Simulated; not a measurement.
## Stack of 1T-GeBr2 under 1T-SnO2, shifted by a third of the diagonal in a perpendicular field

What dipole does a perpendicular field induce in the stack of 1T-GeBr2 under 1T-SnO2, shifted by a third of the diagonal, and does the gap follow? A positive field points along +c.

Calculated with an electronic-structure code; plane-wave DFT, PBE-D3(BJ), built-in PAW, in the first sound run; inputs show where later runs differ.

### 1. Set-up

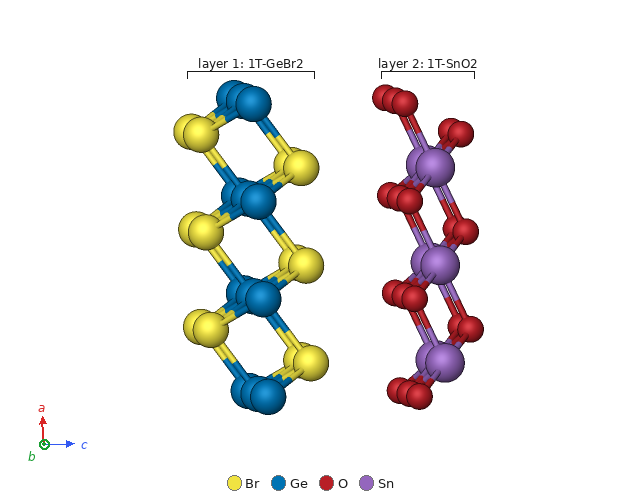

Start, viewed from the side, with the c axis across the page; bromine yellow, germanium blue, oxygen red, tin purple. 3×2×1 cells are drawn. Bonds to atoms that aren't drawn are left out. Some periodic images of atoms are drawn too.

The cell holds 6 atoms: 2 Br, 1 Ge, 2 O and 1 Sn. Its edges and angles: a = 3.254 Å, b = 3.254 Å, c = 46.242 Å, α = 90.0°, β = 90.0°, γ = 120.0°. Regions: layer 1: 1T-GeBr2, 3 atoms (2 Br and 1 Ge); layer 2: 1T-SnO2, 3 atoms (2 O and 1 Sn). Vacuum lies along c.

### 2. Relaxation

The starting cell is a guess, so the in-plane lattice and the atoms are relaxed first, with the slab cut off from its images along the normal.

Contents of input.yaml:

```yaml
crystal:
  lattice:
    - [3.25437, 0.0, 0.0]
    - [-1.627185, 2.8183670933, 0.0]
    - [0.0, 0.0, 46.2419453464]
  atoms:
    - { symbol: Br, position: [0.6666666667, 0.3333333333, 0.4173699842] }
    - { symbol: Ge, position: [0.0, 0.0, 0.4476789488] }
    - { symbol: Br, position: [0.3333333333, 0.6666666667, 0.4779879133] }
    - { symbol: O, position: [0.0, 0.0, 0.5439453461] }
    - { symbol: Sn, position: [0.3333333333, 0.6666666667, 0.5632876809] }
    - { symbol: O, position: [0.6666666667, 0.3333333333, 0.5826300158] }
  periodic: [true, true, false]
kpoints:
  mp_grid: { grid: [12, 12, 1] }
hamiltonian:
  xc: pbe
  dispersion: d3bj
scf:
  occupations: { method: fermi_dirac, width: 0.05 }
  convergence: { dr2_threshold: 1.0e-09 }
relax:
  f_tol: 0.004
  max_steps: 90
  cell: {}
output:
  write_potential: true
  write_density: true
  volumetric_format: npy
```

Run with:

```
> dft run input.yaml --threads 4 --pin off --max-ram 6144MiB --backend cpu --events-out ev --progress --plain --runs-dir out
```

Numbers of over 12 decimals in the logs are rounded to 6 here.

The program printed:

```text
Warning: relax.cell: scf.convergence.dr2_threshold = 1e-9 eV is looser than the 1.92778370769e-10 eV advised for a relaxation that steers and ends on the stress (1e-10 eV for each atom of the cell: 6, times the square of relax.cell.stress_2d_tol = 0.05 N/m over 17.6 Å (the atoms' height at the walk's start and 5 Å past either face), 2.834e-2 GPa, over a crystal's default 0.05). What an SCF threshold leaves in a stress goes as its square root, and in the free energy as the threshold itself, and one threshold admits the most on a small cell: [figures from the program's tests cut] Set scf.convergence.dr2_threshold to 1.92778370769e-10 eV or tighter. [rest of the remark cut]
Engine: dft, aarch64-unknown-linux-gnu
Pseudopotentials: kind: paw
Pseudopotential: Br, paw, valence charge 7, recommended cutoff 420 eV (normal), Br.paw
Pseudopotential: Ge, paw, valence charge 14, recommended cutoff 420 eV (normal), Ge.paw
Pseudopotential: O, paw, valence charge 6, recommended cutoff 420 eV (normal), O.paw
Pseudopotential: Sn, paw, valence charge 14, recommended cutoff 420 eV (normal), Sn.paw
Functional definition: PBE
  parameter kappa = 0.804
  parameter beta = 0.066725
  exchange = pbe_x(kappa = kappa, mu = beta*pi^2/3)
  correlation = pbe_c(beta = beta)
Crystal: 6 atoms, lattice volume = 424.132 Å³
Basis set: ecut = 420 eV, 8423 PW (Γ), exchange–correlation on 48×48×640 points (8 copies of the dense FFT grid, shifted against one another)
Bands: 33, of which v1, the nominal top of the filled ones, is band 27 counted from 1 (26 counted from 0)
Symmetry: 6 space group operations
Space group: P3m1 (ITA 156), of the structure as read, at distance tolerance 7.5e-5 Å
k-points: 19 of 144 (time reversal used)
Non-local potential: Br, projectors of the file, l = 0: 2, l = 1: 2, l = 2: 2
Non-local potential: Ge, projectors of the file, l = 0: 2, l = 1: 2, l = 2: 3, l = 3: 1
Non-local potential: O, projectors of the file, l = 0: 2, l = 1: 2, l = 2: 1
Non-local potential: Sn, projectors of the file, l = 0: 2, l = 1: 2, l = 2: 2, l = 3: 2
PAW form: soft (Blöchl's): semilocal exchange-correlation on the pseudo side does not see the compensation charge
PAW one-centre angular grid: Br, 110 points (default); XC on 64 Gauss nodes
PAW one-centre angular grid: Ge, 590 points (default); XC on 64 Gauss nodes
PAW one-centre angular grid: O, 110 points (default); XC on 64 Gauss nodes
PAW one-centre angular grid: Sn, 590 points (default); XC on 64 Gauss nodes
Initial density: superposition of atomic densities (neutral atoms: chi_scale 0, normalization atom), corrected by the library's trained network
Initial wavefunctions: pseudopotential atomic-orbital guess
Functional: x = pbe(κ = 0.804, μ = 0.219515), c = pbe(β = 0.066725)
SCF iter   1: F=—  HF=-17017.826380 eV  |F-HF|=—  |Δ(HF+E_count)|=         —  Δρ=1.82e-3  dr2=2.41e-2  ethr=1.77e-3  ⟨swp⟩=20.9  Hψ=5724  notcnv=0
preconditioner: auto → LDOS  [insulator: Δε(μ)=0.137 eV  Ē_g=17.970 eV  σ=0.050 eV  W_gap=0.57  n_scr=28 (ndim 8)  ℏωp=13.2 eV  f_vac=0.761  D(μ)=0.55/eV (n_scr^D=6)  ε∞_Penn≈1.5  β→1.0]
SCF iter   2: F=—  HF=-17017.836773 eV  |F-HF|=—  |Δ(HF+E_count)|=   1.04e-2  Δρ=1.88e-3  dr2=2.86e-2  ethr=4.47e-5  ⟨swp⟩=4.8  Hψ=2203  notcnv=0  defer=22
SCF iter   3: F=—  HF=-17017.828095 eV  |F-HF|=—  |Δ(HF+E_count)|=   8.68e-3  Δρ=5.15e-4  dr2=2.07e-3  ethr=4.47e-5  ⟨swp⟩=2.9  Hψ=1310  notcnv=0  defer=22
SCF iter   4: F=—  HF=-17017.827542 eV  |F-HF|=—  |Δ(HF+E_count)|=   5.52e-4  Δρ=1.11e-4  dr2=1.21e-4  ethr=3.83e-6  ⟨swp⟩=3.9  Hψ=1442  notcnv=0  defer=22
SCF iter   5: F=—  HF=-17017.827515 eV  |F-HF|=—  |Δ(HF+E_count)|=   2.76e-5  Δρ=2.95e-5  dr2=1.02e-5  ethr=2.24e-7  ⟨swp⟩=3.1  Hψ=1419  notcnv=0  defer=22
SCF iter   6: F=—  HF=-17017.827518 eV  |F-HF|=—  |Δ(HF+E_count)|=   2.85e-6  Δρ=1.30e-5  dr2=1.89e-6  ethr=1.88e-8  ⟨swp⟩=3.2  Hψ=1420  notcnv=0  defer=22
SCF iter   7: F=—  HF=-17017.827469 eV  |F-HF|=—  |Δ(HF+E_count)|=   4.90e-5  Δρ=3.38e-6  dr2=5.96e-8  ethr=3.50e-9  ⟨swp⟩=3.4  Hψ=1347  notcnv=0  defer=22
SCF iter   8: F=—  HF=-17017.827469 eV  |F-HF|=—  |Δ(HF+E_count)|=   1.45e-8  Δρ=9.93e-7  dr2=6.52e-9  ethr=1.10e-10  ⟨swp⟩=3.5  Hψ=1502  notcnv=0  defer=22
SCF iter   9: F=—  HF=-17017.827469 eV  |F-HF|=—  |Δ(HF+E_count)|=   2.05e-8  Δρ=4.67e-7  dr2=1.22e-9  ethr=1.85e-12  ⟨swp⟩=14.5  Hψ=5927  notcnv=0
SCF iter  10: F=-17017.827469 eV  HF=-17017.827469 eV  |F-HF|=2.44e-10  |Δ(HF+E_count)|=   3.58e-9  Δρ=1.19e-7  dr2=5.40e-11  ethr=1.85e-12  ⟨swp⟩=12.6  Hψ=4894  notcnv=0
SCF 1 converged in 10 iterations: F = -17017.827469 eV  dr2 = 5.40e-11
  greatest PAW one-centre occupation: 0.999 electrons in one spin orbital (limit 2), on the Ge atom at site 1 (counted from 0), in its partial waves of l = 2
relax step   1: F+E_penalty+E_count = -17017.82746867 eV  Δ(F+E_penalty+E_count) = +0.000e0 eV  max|allowed force component| = 6.225e0 eV/Å  Δτ_max = 0.0000 Å  P = +39.535 N/m  Ω = 424.132 Å³  fix = [c, alpha, beta]  reactions: c +0.000 N/m  (10 SCF iters, accepted)
Crystal: 6 atoms, lattice volume = 436.242 Å³
Basis set: ecut = 420 eV, 8687 PW (Γ), exchange–correlation on 48×48×640 points (8 copies of the dense FFT grid, shifted against one another)
Initial density: handed on by an earlier stage of this run
Initial wavefunctions: those handed on with the density
iter 1 solved again at ethr=6.29e-4 eV; its pass at ethr=3.10e-3 eV (dr2=3.40e-1 eV) is discarded
SCF iter   1: F=—  HF=-17020.275722 eV  |F-HF|=—  |Δ(HF+E_count)|=         —  Δρ=5.70e-3  dr2=3.44e-1  ethr=6.29e-4  ⟨swp⟩=2.0  Hψ=4787  notcnv=0
preconditioner: auto → Resta (q_TF=auto, 1.926 Å⁻¹)  ε∞=1.6  [insulator: Δε(μ)=0.471 eV  Ē_g=17.328 eV  σ=0.050 eV  W_gap=0.97  n_scr=28 (ndim 8)  ℏωp=13.1 eV  f_vac=0.756  D(μ)=0.01/eV (n_scr^D=0)  ε∞_Penn≈1.6  vacuum switching on, ρ_ref=2.2e-2 e/Å³]
SCF iter   2: F=—  HF=-17020.354369 eV  |F-HF|=—  |Δ(HF+E_count)|=   7.86e-2  Δρ=5.61e-3  dr2=2.67e0  ethr=6.29e-4  ⟨swp⟩=5.5  Hψ=1618  notcnv=0  defer=10  recentre
preconditioner: auto → LDOS  [insulator: Δε(μ)=0.235 eV  Ē_g=17.671 eV  σ=0.050 eV  W_gap=0.82  n_scr=28 (ndim 8)  ℏωp=13.1 eV  f_vac=0.756  D(μ)=0.54/eV (n_scr^D=6)  ε∞_Penn≈1.5  β→1.0]
SCF iter   3: F=—  HF=-17020.231786 eV  |F-HF|=—  |Δ(HF+E_count)|=   1.23e-1  Δρ=3.07e-3  dr2=1.48e-1  ethr=6.29e-4  ⟨swp⟩=4.4  Hψ=1217  notcnv=0  defer=25
SCF iter   4: F=—  HF=-17020.211088 eV  |F-HF|=—  |Δ(HF+E_count)|=   2.07e-2  Δρ=1.13e-3  dr2=1.65e-2  ethr=2.74e-4  ⟨swp⟩=2.8  Hψ=949  notcnv=0  defer=27
[...]
relax step   8: F+E_penalty+E_count = -17021.50661170 eV  Δ(F+E_penalty+E_count) = +6.006e-5 eV  max|allowed force component| = 3.218e-3 eV/Å  Δτ_max = 0.0060 Å  P = +0.014 N/m  Ω = 470.805 Å³  energy of the carried Pulay correction = -2.169e-2 eV  fix = [c, alpha, beta]  reactions: c +0.000 N/m  (10 SCF iters, accepted)
relax step   9: F+E_penalty+E_count = -17021.54367965 eV  Δ(F+E_penalty+E_count) = -3.707e-2 eV  max|allowed force component| = 3.464e-3 eV/Å  Δτ_max = 0.0000 Å  P = +0.569 N/m  Ω = 470.805 Å³  fix = [c, alpha, beta]  reactions: c +0.000 N/m  stress off target by 5.69e-1 N/m on what of the cell is left free  SCF on the basis re-selected at this cell (its energy is not comparable with the rows above)  (11 SCF iters)
relax step  10: F+E_penalty+E_count = -17021.54368160 eV  Δ(F+E_penalty+E_count) = -1.943e-6 eV  max|allowed force component| = 9.289e-3 eV/Å  Δτ_max = 0.0069 Å  P = +0.058 N/m  Ω = 473.420 Å³  energy of the carried Pulay correction = -1.104e-3 eV  fix = [c, alpha, beta]  reactions: c +0.000 N/m  (10 SCF iters, accepted)
relax step  11: F+E_penalty+E_count = -17021.54356552 eV  Δ(F+E_penalty+E_count) = +1.161e-4 eV  max|allowed force component| = 1.054e-3 eV/Å  Δτ_max = 0.0019 Å  P = -0.000 N/m  Ω = 473.734 Å³  energy of the carried Pulay correction = -1.240e-3 eV  fix = [c, alpha, beta]  reactions: c -0.000 N/m  (9 SCF iters, accepted)
iter 1 solved again at ethr=8.34e-7 eV; its pass at ethr=3.10e-3 eV (dr2=4.50e-4 eV) is discarded
SCF iter   1: F=—  HF=-17021.540774 eV  |F-HF|=—  |Δ(HF+E_count)|=         —  Δρ=1.01e-4  dr2=1.15e-6  ethr=8.34e-7  ⟨swp⟩=5.6  Hψ=7125  notcnv=0
eigensolver tolerance schedule: the retry pair's looser diagonalisation over-reported the residual by 392.14 of it (diagonalisation noise at 0.12 of the residual, at the tolerance the schedule requests for it); recorded, not acted on — ethr = c·dr2/N_el stays at c = 1.0e-1
preconditioner: auto → Resta (q_TF=auto, 1.900 Å⁻¹)  ε∞=1.6  [insulator: Δε(μ)=0.401 eV  Ē_g=16.654 eV  σ=0.050 eV  W_gap=0.93  n_scr=26 (ndim 8)  ℏωp=12.5 eV  f_vac=0.744  D(μ)=0.04/eV (n_scr^D=0)  ε∞_Penn≈1.6  vacuum switching on, ρ_ref=2.0e-2 e/Å³]
SCF iter   2: F=—  HF=-17021.543262 eV  |F-HF|=—  |Δ(HF+E_count)|=   2.49e-3  Δρ=5.03e-5  dr2=3.23e-7  ethr=2.12e-9  ⟨swp⟩=4.5  Hψ=2004  notcnv=0
SCF iter   3: F=—  HF=-17021.544683 eV  |F-HF|=—  |Δ(HF+E_count)|=   1.42e-3  Δρ=1.03e-5  dr2=3.87e-7  ethr=5.98e-10  ⟨swp⟩=3.3  Hψ=1469  notcnv=0
SCF iter   4: F=—  HF=-17021.544776 eV  |F-HF|=—  |Δ(HF+E_count)|=   9.28e-5  Δρ=1.98e-6  dr2=3.01e-8  ethr=5.98e-10  ⟨swp⟩=3.3  Hψ=1184  notcnv=0
SCF iter   5: F=—  HF=-17021.544785 eV  |F-HF|=—  |Δ(HF+E_count)|=   9.21e-6  Δρ=8.05e-7  dr2=2.23e-8  ethr=5.57e-11  ⟨swp⟩=3.0  Hψ=1156  notcnv=0
SCF iter   6: F=—  HF=-17021.544786 eV  |F-HF|=—  |Δ(HF+E_count)|=   1.52e-6  Δρ=4.77e-7  dr2=1.22e-9  ethr=4.12e-11  ⟨swp⟩=1.7  Hψ=704  notcnv=0
iter 7 met the thresholds in force, and the SCF goes on: an eigenvalue changes by 1.28 meV, over its tolerance of 1.14 meV (output.eigenvalues, Limitations)
SCF iter   7: F=-17021.544787 eV  HF=-17021.544787 eV  |F-HF|=2.20e-7  |Δ(HF+E_count)|=   6.35e-7  Δρ=2.21e-7  dr2=3.67e-10  ethr=1.85e-12  ⟨swp⟩=20.2  Hψ=5637  notcnv=0
SCF iter   8: F=-17021.544787 eV  HF=-17021.544787 eV  |F-HF|=2.79e-8  |Δ(HF+E_count)|=   1.92e-7  Δρ=7.61e-8  dr2=2.34e-11  ethr=1.00e-12  ⟨swp⟩=9.8  Hψ=4392  notcnv=0
SCF 12 converged in 8 iterations: F = -17021.544787 eV  dr2 = 2.34e-11
relax step  12: F+E_penalty+E_count = -17021.54478712 eV  Δ(F+E_penalty+E_count) = -1.222e-3 eV  max|allowed force component| = 1.059e-3 eV/Å  Δτ_max = 0.0000 Å  P = +0.005 N/m  Ω = 473.734 Å³  fix = [c, alpha, beta]  reactions: c +0.000 N/m  stress off target by 5.26e-3 N/m on what of the cell is left free  SCF on the basis re-selected at this cell (its energy is not comparable with the rows above)  (8 SCF iters)
basis re-selected at this cell: Δ(F+E_penalty+E_count) = -1.222e-3 eV, ΔP = +0.006 N/m vs the last step (what re-selecting the basis moved, of the pressure what is left beyond the Pulay correction that the steps carried, after the strain that the cell walked since its last selection, with what the two solves' SCF thresholds leave and, on support functions, any second-order correction that the steps lacked; it is no m [...]
WARN: The output density's exchange-correlation potential varies sharply where the density is thin. Do not read a vacuum level from v_tot or v_xc, or from such a field of the output density. On a cell that repeats whose density bears no net charge and no dipole along the vacuum's axis use v_es (v_loc + v_h of the components); under efield.dipole_correction with no amplitude use v_es + v_field, which holds any externa [...]
SCF converged after 8 iterations
an eigenvalue changed by more than its tolerance at an iteration that met the thresholds in force, so the SCF went on 1 time: the last check found none over its tolerance
Free energy (F): -17021.544787 eV
Harris-Foulkes:  -17021.544787 eV  (|F-HF|=2.79e-8)
Internal energy: -17021.544289 eV  (E = F + TS)
E sigma→0 (E₀):  -17021.544538 eV
Entropy (-TS):   -0.000498 eV (-0.083 meV/atom)
Fermi energy:    -5.696517 eV
--- Per-component energies (eV) ---
  E_band       = -1002.639258
  E_kinetic    = 911.330256
  E_local      = -212396.214646  (includes V_loc(G=0)·N_el)
  E_nonlocal   = 619.376814
  E_hartree    = 105588.305825
  E_xc         = -1130.705010
  E_vxc        = -551.410040  (∫ρ·V_xc dr)
  E_paw        = -10966.673581  (= ΣΔE_a)
  E_vpaw       = -762.338128  (= ΣTr[D̂ρ^β])
  E_aug_tail   = 0.005065  (compensation charges beyond the density's cutoff)
  E_ewald      = 100354.223145
  E_disp       = -1.192158  (pairwise vdW)
  E_smearing   = -0.000498  (= −TS)
  E_closure    = 0.000000  (closes the sum)
  Σ components = -17021.544787   (vs F -17021.544787, Δ=0.00e0)
--- Forces (eV/Å), atoms counted from 1 ---
  atom   1  Br    -0.00000000    -0.00000000     0.00036007
  atom   2  Ge     0.00000000    -0.00000000    -0.00105880
  atom   3  Br     0.00000000     0.00000000     0.00084391
  atom   4  O      0.00000000     0.00000000     0.00031250
  atom   5  Sn     0.00000000     0.00000000    -0.00017480
  atom   6  O     -0.00000000    -0.00000000    -0.00028398
  max |Σ_I F_I| component: 1.09e-6 eV/Å
--- 2D stress c σ (N/m, compression-positive) ---
        0.005256      -0.000000      -0.000000
       -0.000000       0.005256       0.000000
       -0.000000       0.000000       0.000000
  P = ½ c Tr σ = 0.0053 N/m
--- Band table (eV; the first three rows and the last of 19) ---
  k-point 0: bands = [... 23 lower, -6.8314, -6.7118, -6.7118, -6.5556, -5.5607, -2.5024, -2.1877, -1.4554, ... 2 higher]
  k-point 1: bands = [... 23 lower, -7.1648, -6.9884, -6.7433, -6.1672, -5.3329, -2.2782, -2.0650, -1.7851, ... 2 higher]
  k-point 2: bands = [... 23 lower, -7.5159, -7.3156, -6.8950, -5.9816, -4.7675, -2.8301, -1.8189, -1.5017, ... 2 higher]
  k-point 18: bands = [... 23 lower, -8.8355, -7.6332, -7.4359, -7.1023, -3.6155, -3.6082, -2.4444, -1.6249, ... 2 higher]
  the weakly bound empty levels are not read free of the cell's end (no_gap_told)
--- Relaxed structure (10 steps of the walk, 9 accepted, 2 SCFs on fresh bases) ---
  F+E_penalty+E_count = -17021.54478712 eV   max|allowed force component| = 1.059e-3 eV/Å   (the final SCF, on the basis selected at the relaxed cell)
  cell:  # Å, volume = 473.7342 Å³
    - [3.439411, 6.847876648867923e-18, 0]
    - [-1.719705, 2.978617, 0]
    - [0, 0, 46.2419453464]
  atoms:
    - { symbol: Br, position: [0.666667, 0.333333, 0.403394] }
    - { symbol: Ge, position: [-1.7217778895755391e-18, 0, 0.444405] }
    - { symbol: Br, position: [0.333333, 0.666667, 0.485019] }
    - { symbol: O, position: [1.47711348260471e-18, 0, 0.546754] }
    - { symbol: Sn, position: [0.333333, 0.666667, 0.566817] }
    - { symbol: O, position: [0.666667, 0.333333, 0.586511] }
```

Elapsed: 2.1 min, on 4 threads of Arm Neoverse V1, shared host; peak memory 0.91 GiB; 8.4 min of CPU time.

The steps of the relaxation:

```tsv
step	energy less that of the first step (eV)	largest force component (eV/Å)	volume (Å³)
1	0.0000	6.2250	424.13
2	-2.3839	3.3508	436.24
3	-3.4260	1.1865	449.66
4	-3.6614	0.1798	463.93
5	-3.6760	0.1044	467.91
6	-3.6792	0.0217	470.33
7	-3.6788	0.0616	470.81
8	-3.6791	0.0032	470.80
9*	-3.7162	0.0035	470.80
10	-3.7162	0.0093	473.42
11	-3.7161	0.0011	473.73
12*	-3.7173	0.0011	473.73
```

Relaxation steps marked * repeat the geometry before them on a plane-wave basis chosen anew for their cell, so energy and pressure can jump there. Relaxation step 7 was tried and not accepted.

Forces are held to the 6 operations that the run works with; a distortion that breaks them can't arise in this run.

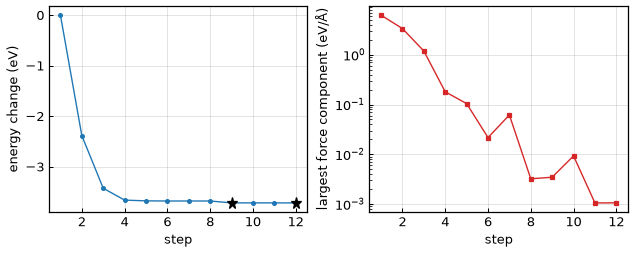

Energy and largest force along the relaxation. Stars mark steps on a basis chosen anew.

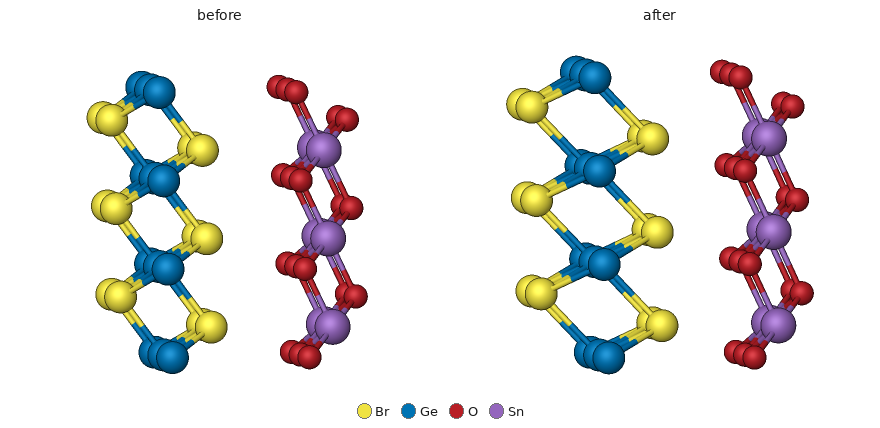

The structure before and after the relaxation, drawn at the same scale. Bonds to atoms that aren't drawn are left out.

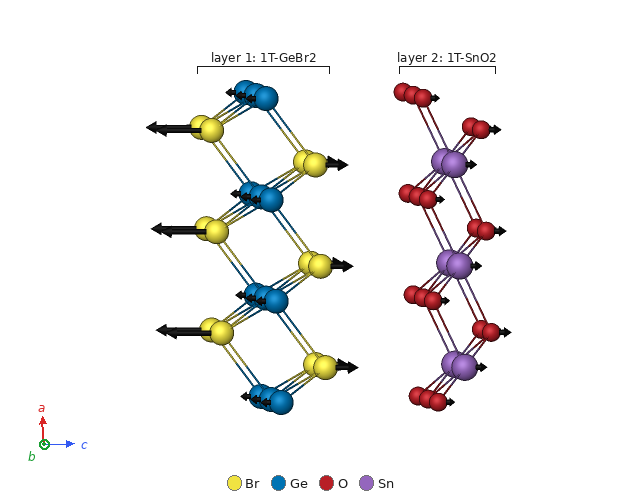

Displacements in the relaxation, exaggerated, measured against the changing cell; the longest in the cell stands for 0.65 Å. Bonds to atoms that aren't drawn are left out. 3×2×1 cells are drawn. Some periodic images of atoms are drawn too.

```tsv
cell as run	before	after	change
a (Å)	3.254	3.439	+5.7 %
b (Å)	3.254	3.439	+5.7 %
```

The atoms that moved most (Å, along periodic axes as changes of fractional coordinates times the final cell, across vacuum about the mean position):

```tsv
atom	dx	dy	dz	length
Br1	0.000	0.000	-0.646	0.646
Br3	0.000	0.000	0.325	0.325
O6	0.000	0.000	0.179	0.179
Sn5	0.000	0.000	0.163	0.163
Ge2	0.000	0.000	-0.151	0.151
O4	0.000	0.000	0.130	0.130
```

Final coordinates:

```cif
data_structure
_symmetry_space_group_name_H-M 'P 1'
_symmetry_Int_Tables_number 1
_cell_length_a 3.4394
_cell_length_b 3.4394
_cell_length_c 46.2419
_cell_angle_alpha 90.000
_cell_angle_beta 90.000
_cell_angle_gamma 120.000
_cell_volume 473.73
loop_
_atom_site_label
_atom_site_type_symbol
_atom_site_fract_x
_atom_site_fract_y
_atom_site_fract_z
_atom_site_occupancy
Br1 Br 0.66667 0.33333 0.40339 1
Ge2 Ge 0.00000 0.00000 0.44440 1
Br3 Br 0.33333 0.66667 0.48502 1
O4 O 0.00000 0.00000 0.54675 1
Sn5 Sn 0.33333 0.66667 0.56682 1
O6 O 0.66667 0.33333 0.58651 1
```

This step gave:

```yaml
energy_at_zero_smearing: -17021.5445 eV
```

The lattice constant a goes from 3.254 to 3.439 Å.

[end of part 1 of 3]

[Logs are printed without paths, hosts, clocks, repeated set-up lines and the standing remarks that a program may print on its own settings, such as how far it seeks lower states.]

[Hosts, paths, dates, database ids (printed as entryN), source tags and the programs' standing remarks are cut or masked in the printed files.]

[Maps of the electrostatic potential energy from the program leave out the sawtooth potential of an applied field or a dipole correction, so their vacuum need not be flat; planar profiles and work functions include it.]
